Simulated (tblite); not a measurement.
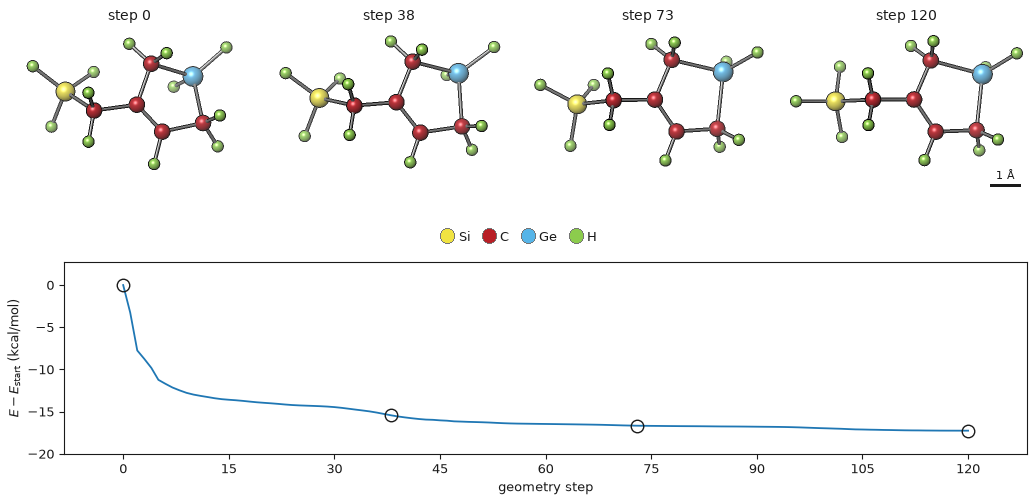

Frames of a relaxation of C5H12GeSi, marked on the history of the run. The picture is a ball-and-stick view, seen at a tilt.

All numbers below come from GFN2-xTB geometry optimisation, gas phase in tblite 0.8.0. 

What happens along the run?

The largest move after the best rigid fit is that of an H atom, 1.37 Å. By element the largest moves are H 1.37 Å, Ge 0.52 Å, Si 0.42 Å, C 0.40 Å. Among the contacts that change: C–H 1.147 → 1.082 Å, C–C 1.264 → 1.327 Å, C–Si 1.865 → 1.909 Å, Ge–H 1.544 → 1.506 Å. Among the angles between lasting bonds that change: H–Ge–H 116.4° → 106.2°, H–C–H 114.4° → 106.7°, Ge–C–H 105.6° → 112.4°. Among other motions, torsion angles change about C–Si by about 45°, C–Ge by about 35°, C–Ge by about 35°. Over 120 geometry steps the energy falls by 17.3 kcal/mol. Cost: 1.7 s on 1 thread of Arm Neoverse N1, on a shared host. From step 0 to 38: an H atom moves most (0.62 Å), energy −15.4 kcal/mol. From step 38 to 73: an H atom moves most (0.86 Å), energy −1.24 kcal/mol. From step 73 to 120: an H atom moves most (0.82 Å), energy −0.59 kcal/mol.

```
step  E − E(0), kcal/mol
   0                0.00
   1               -3.26
   2               -7.75
   3               -8.75
   4               -9.81
   5              -11.23
   6              -11.70
   7              -12.14
   8              -12.47
   9              -12.77
  10              -12.98
  16              -13.65
  22              -14.08
  27              -14.32
  33              -14.75
  39              -15.56
  45              -16.03
  51              -16.25
  56              -16.41
  62              -16.48
  68              -16.56
  74              -16.67
  79              -16.71
  85              -16.75
  91              -16.79
  97              -16.89
 103              -17.07
 108              -17.16
 114              -17.23
 120              -17.25
```
